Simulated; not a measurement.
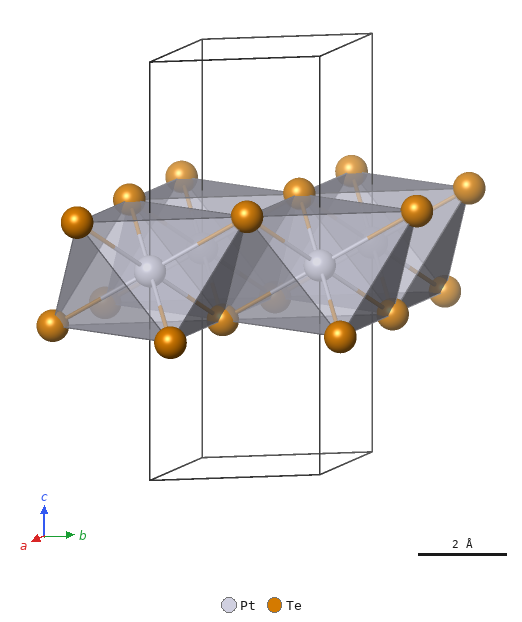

*The structure (polyhedral view of the cell of the calculation, with the vacuum cut short, seen slightly off an axis; polyhedra are completed across the faces of the cell). An atom can appear more than once, as a periodic image.*

## Single-point calculation of PtTe2

PtTe2 (slab, 3 atoms in the cell), computed with DFT, HSE06, plane waves, PAW (unnamed code).

The run did not end well. The geometry comes from this level: r2SCAN (a point of a series of strains). It belongs to a series of runs on one base structure; here: uniaxial_x strain +5.0%.

The input:
```yaml
crystal:
  lattice:
    - [4.1825657754, 0.0, 0.0]
    - [-2.0912828877, 3.449722109, 0.0]
    - [0.0, 0.0, 30.5265875296]
  atoms:
    - { symbol: Pt, position: [0.0, 0.0, 0.2948249617] }
    - { symbol: Te, position: [0.3375993174, 0.6751986349, 0.3390469202] }
    - { symbol: Te, position: [0.6624006826, 0.3248013651, 0.2506030032] }
  periodic: [true, true, false]
kpoints:
  mp_grid: { grid: [6, 6, 1] }
  band_path:
    path:
      - [0.0, 0.0, 0.0]
      - [0.5, 0.0, 0.0]
      - [0.3333333333, 0.3333333333, 0.0]
      - [0.2, 0.0, 0.0]
      - [0.0, 0.221354, 0.0]
    npoints: 1
hamiltonian:
  xc: hse06
scf:
  occupations: { method: fixed }
  n_extra_bands: 4
output:
  forces: true
  stress: true
  eigenvalues: true
```

Run on 4 threads of Arm Neoverse V1, 24 GiB of memory available, shared host.

Command:
```bash
dft run input.yaml --threads 4 --pin off --max-ram 5529MiB --backend cpu --events-out ev --progress --plain --runs-dir out
```

Log:
```
Warning: output.stress: scf.convergence.dr2_threshold = 1e-7 eV (the SCF's general default) is looser than the 3e-10 eV advised for a printed stress (1e-10 eV for each atom of the cell: 3). What an SCF threshold leaves in a stress goes as its square root, and in the free energy as the threshold itself, and one threshold admits the most on a small cell: of the crystals measured, under no hybrid functional and no lock of the moments, on runs that ended without the residual-converged pass, on stresses that held no estimate of that error, the worst erred by over 100 MPa in a component at 1e-7 eV an atom and by under 5 at 1e-10. Set scf.convergence.dr2_threshold to 3e-10 eV or tighter. The threshold is an SCF's pass mark: one that does not reach it within its budget of iterations ends unconverged, or closes short of it on a stop that the run arms, and scf.convergence.dr2_threshold's page says what that costs each kind of run
Warning: output.stress: scf.exx.energy_threshold = 1e-6 eV is looser than the 3e-8 eV advised for a stress under a hybrid functional (1e-8 eV for each atom of the cell: 3). Every SCF of the exchange loop can meet its threshold on dr2 while the loop round them stops early: no threshold on dr2 bounds what that leaves in the stress. Set scf.exx.energy_threshold to 3e-8 eV or tighter. The threshold is the loop's pass mark: a loop that does not reach it within its budget of cycles ends unconverged, and scf.exx.energy_threshold's page has the law
scf.n_extra_bands = 4 over 25 filled bands (N_el = 50.0): the run solves 29 bands
Engine: dft, aarch64-unknown-linux-gnu
Pseudopotentials: kind: paw
Pseudopotential: Pt, paw, valence charge 18, recommended cutoff 420 eV (normal), Pt.paw
Pseudopotential: Te, paw, valence charge 16, recommended cutoff 420 eV (normal), Te.paw
Functional definition: HSE06
  parameter a = 0.25
  parameter omega = 0.11/bohr
  exchange = pbe_x - a*pbe_x_sr(omega) + a*exact_x_sr(omega)
  correlation = pbe_c
davidson cushion auto → on  (no smearing: the cushion is to keep the highest requested band from converging to the state above it; pin scf.eigensolver.cushion to override)
Crystal: 3 atoms, lattice volume = 440.459 Å³
Basis set: ecut = 420 eV, 8567 PW (Γ), exchange–correlation on 60×54×432 points (8 copies of the dense FFT grid, shifted against one another)
Bands: 29, of which v1, the nominal top of the filled ones, is band 25 counted from 1 (24 counted from 0)
Symmetry: 4 space group operations
Space group: C2/m (ITA 12), of the structure as read, at distance tolerance 7.6e-5 Å
k-points: 13 of 36
Non-local potential: Pt, projectors of the file, l = 0: 3, l = 1: 2, l = 2: 2, l = 3: 1
Non-local potential: Te, projectors of the file, l = 0: 2, l = 1: 2, l = 2: 2, l = 3: 2
PAW form: soft (Blöchl's): semilocal exchange-correlation on the pseudo side does not see the compensation charge
PAW frozen core: Pt, regenerated for the run's functional, and the local potential with it (the file was generated under x = pbe(κ = 0.804, μ = 0.2195149727645171), c = pbe(β = 0.06672455060314922))
PAW frozen core: Te, regenerated for the run's functional, and the local potential with it (the file was generated under x = pbe(κ = 0.804, μ = 0.2195149727645171), c = pbe(β = 0.06672455060314922))
PAW one-centre angular grid: Pt, 590 points (default); XC on 64 Gauss nodes
PAW one-centre angular grid: Te, 590 points (default); XC on 64 Gauss nodes
Initial density: superposition of atomic densities (neutral atoms: chi_scale 0, normalization atom), corrected by the library's trained network
Initial wavefunctions: pseudopotential atomic-orbital guess
Functional: x = pbe(κ = 0.804, μ = 0.2195149727645171), c = pbe(β = 0.06672455060314922), warm-up for x = pbe(κ = 0.804, μ = 0.2195149727645171) + 0.25 (exact − pbe) at short range (hse, ω = 0.20786987370883472 Å⁻¹), c = pbe(β = 0.06672455060314922); HSE06 as pw.x's `hse` composes it (authors' and Libxc's form: `xc: wpbeh`)
SCF iter   1: F=—  HF=-26483.979870 eV  |F-HF|=—  |Δ(HF+E_count)|=         —  Δρ=2.54e-3  dr2=3.55e-2  ethr=1.77e-3  ⟨swp⟩=13.5  Hψ=1744  notcnv=0
preconditioner: auto → none  [insulator: Δε(μ)=0.917 eV  Ē_g=7.668 eV  n_scr=56 (ndim 8)  ℏωp=8.3 eV  f_vac=0.779]
SCF iter   2: F=—  HF=-26483.989428 eV  |F-HF|=—  |Δ(HF+E_count)|=   9.56e-3  Δρ=2.86e-3  dr2=8.06e-2  ethr=7.09e-5  ⟨swp⟩=5.0  Hψ=1177  notcnv=0  defer=3
iter 3 solved again at ethr=3.77e-6 eV; its pass at ethr=7.09e-5 eV (dr2=1.88e-3 eV) is discarded
SCF iter   3: F=—  HF=-26483.976242 eV  |F-HF|=—  |Δ(HF+E_count)|=   1.32e-2  Δρ=5.21e-4  dr2=1.95e-3  ethr=3.77e-6  ⟨swp⟩=3.8  Hψ=1885  notcnv=0  defer=6
SCF iter   4: F=-26483.976298 eV  HF=-26483.976173 eV  |F-HF|=1.25e-4  |Δ(HF+E_count)|=   6.88e-5  Δρ=1.80e-4  dr2=6.91e-5  ethr=3.77e-6  ⟨swp⟩=4.2  Hψ=938  notcnv=0  defer=6
SCF 1 stopped early in 4 iterations: F = -26483.976298 eV  dr2 = 6.91e-5
  greatest PAW one-centre occupation: 1.000 electrons in one spin orbital (limit 2), on the Pt atom at site 0 (counted from 0), in its partial waves of l = 0
Initial density: handed on by an earlier stage of this run
Initial wavefunctions: those handed on with the density
Functional: x = pbe(κ = 0.804, μ = 0.2195149727645171) + 0.25 (exact − pbe) at short range (hse, ω = 0.20786987370883472 Å⁻¹), c = pbe(β = 0.06672455060314922); HSE06 as pw.x's `hse` composes it (authors' and Libxc's form: `xc: wpbeh`)
Exchange kernel: α = 0.2500, screened, ω = 0.2079 Å⁻¹, Wigner–Seitz truncation, v(0) = 1046.8161 eV·Å³, q-mesh 6×6×1, nearest image of the exchange supercell L = 24.20 Å, pair-density grid 24×24×216, without the augmentation charges, whose exchange is taken in its separable form by FFT convolution over the k-point mesh (the finest that the files' search goes to), smooth part of the exact exchange by density-matrix convolution
Frozen-core exchange: fock
SCF iter   1: F=—  HF=-26495.148797 eV  |F-HF|=—  |Δ(HF+E_count)|=         —  Δρ=2.65e-3  dr2=3.69e-2  ethr=1.38e-6  ⟨swp⟩=14.2  Hψ=2024  notcnv=0
preconditioner: auto → none  [insulator: Δε(μ)=1.170 eV  Ē_g=8.880 eV  n_scr=56 (ndim 8)  ℏωp=8.3 eV  f_vac=0.779]
SCF iter   2: F=—  HF=-26495.140827 eV  |F-HF|=—  |Δ(HF+E_count)|=   7.97e-3  Δρ=1.08e-3  dr2=2.68e-3  ethr=1.38e-6  ⟨swp⟩=4.9  Hψ=1416  notcnv=0  defer=3
SCF iter   3: F=—  HF=-26495.151509 eV  |F-HF|=—  |Δ(HF+E_count)|=   1.07e-2  Δρ=6.45e-4  dr2=1.17e-3  ethr=1.38e-6  ⟨swp⟩=5.8  Hψ=1443  notcnv=0  defer=1
SCF iter   4: F=—  HF=-26495.151202 eV  |F-HF|=—  |Δ(HF+E_count)|=   3.06e-4  Δρ=1.26e-4  dr2=1.45e-4  ethr=1.38e-6  ⟨swp⟩=4.1  Hψ=1144  notcnv=0
SCF iter   5: F=—  HF=-26495.151549 eV  |F-HF|=—  |Δ(HF+E_count)|=   3.47e-4  Δρ=1.28e-4  dr2=8.22e-5  ethr=1.60e-7  ⟨swp⟩=5.2  Hψ=1203  notcnv=0  defer=9
SCF iter   6: F=-26495.151532 eV  HF=-26495.151533 eV  |F-HF|=7.67e-7  |Δ(HF+E_count)|=   1.64e-5  Δρ=1.22e-5  dr2=2.43e-6  ethr=1.51e-7  ⟨swp⟩=3.2  Hψ=928  notcnv=0
SCF 2 stopped early in 6 iterations: F = -26495.151532 eV  dr2 = 2.43e-6
  Residual-converged pass: ⟨swp⟩=6.5  Hψ=1627  notcnv=0  max |occ|·‖R‖ = 6.4e-6 eV (tolerance 6.7e-6 eV)  dr2=2.49e-6  dr2_onsite=7.49e-8  max |Δocc| = 0.0e0
hybrid outer 1: dexx = +1.335e-2 eV, tail = 1.33e-4 eV
Exchange kernel: α = 0.2500, screened, ω = 0.2079 Å⁻¹, Wigner–Seitz truncation, v(0) = 1046.8161 eV·Å³, q-mesh 6×6×1, nearest image of the exchange supercell L = 24.20 Å, pair-density grid 24×24×216, without the augmentation charges, whose exchange is taken in its separable form by FFT convolution over the k-point mesh (the finest that the files' search goes to), smooth part of the exact exchange by density-matrix convolution
Frozen-core exchange: fock
SCF iter   1: F=—  HF=-26495.151664 eV  |F-HF|=—  |Δ(HF+E_count)|=         —  Δρ=3.35e-5  dr2=1.74e-6  ethr=1.33e-6  ⟨swp⟩=4.1  Hψ=878  notcnv=0
preconditioner: auto → none  [insulator: Δε(μ)=1.245 eV  Ē_g=8.871 eV  n_scr=56 (ndim 8)  ℏωp=8.3 eV  f_vac=0.780]
SCF iter   2: F=—  HF=-26495.151666 eV  |F-HF|=—  |Δ(HF+E_count)|=   1.70e-6  Δρ=1.49e-5  dr2=6.65e-7  ethr=3.07e-9  ⟨swp⟩=5.4  Hψ=1393  notcnv=0  defer=8
SCF iter   3: F=—  HF=-26495.151666 eV  |F-HF|=—  |Δ(HF+E_count)|=   1.74e-7  Δρ=5.96e-6  dr2=5.50e-8  ethr=1.17e-9  ⟨swp⟩=3.8  Hψ=929  notcnv=0  defer=7
SCF iter   4: F=—  HF=-26495.151666 eV  |F-HF|=—  |Δ(HF+E_count)|=   1.18e-7  Δρ=1.46e-6  dr2=3.24e-9  ethr=8.86e-11  ⟨swp⟩=5.1  Hψ=1259  notcnv=0  defer=13
SCF iter   5: F=-26495.151666 eV  HF=-26495.151666 eV  |F-HF|=3.27e-11  |Δ(HF+E_count)|=  8.26e-10  Δρ=1.71e-7  dr2=4.68e-10  ethr=5.27e-12  ⟨swp⟩=4.2  Hψ=961  notcnv=0  defer=10
SCF 3 converged in 5 iterations: F = -26495.151666 eV  dr2 = 4.68e-10
  Residual-converged pass: ⟨swp⟩=4.3  Hψ=1204  notcnv=0  max |occ|·‖R‖ = 5.2e-7 eV (tolerance 5.4e-7 eV)  dr2=4.68e-10  dr2_onsite=2.03e-11  max |Δocc| = 0.0e0
```

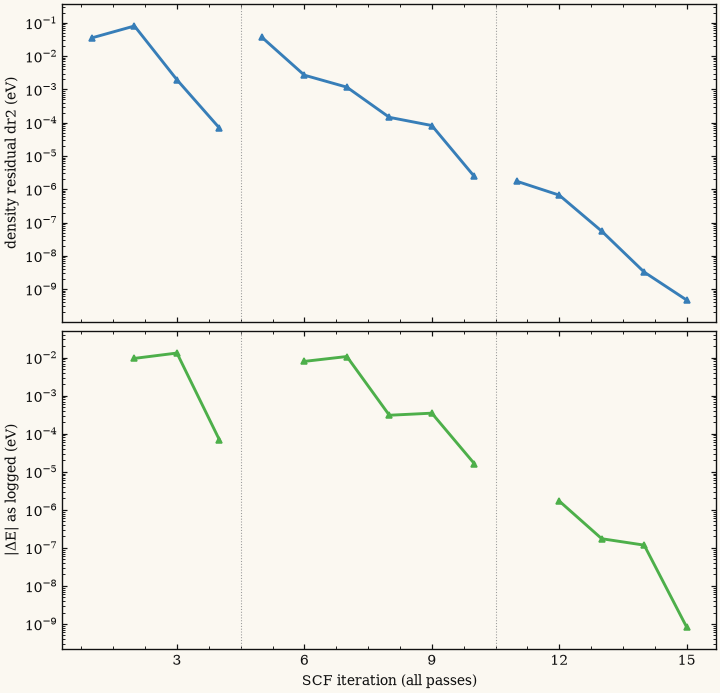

*Convergence of the self-consistent field: density residual dr2 and size of the energy change against the SCF iteration. The run starts with a semilocal functional; after that each stretch between dotted lines is one SCF of the hybrid functional between two exact rebuilds of the exchange operator by the outer loop. Early passes are stopped at a loose threshold.*

The passes take 4, 6 and 5 iterations.

```
hybrid outer 2: dexx = +2.036e-6 eV, tail = 3.84e-8 eV, Δε = 2.25e-3 eV (about 6.42e-5 eV left of the loop's levels), ΔF = 7.04e-3 eV/Å (tail 9.32e-4)
NSCF: frozen V_eff on 5 k-points
```

What the run reported:

| quantity | value |
| --- | --- |
| outcome | stopped at the time limit |
| wall time | 7.7 min (CPU time 30 min) |
| peak memory | 4.5 GiB |

Diagnosis:

The run was cut off by its time limit, so the output is incomplete. The program warns: the exchange loop's threshold is looser than advised for the stress; the SCF threshold is looser than advised for the printed stress.
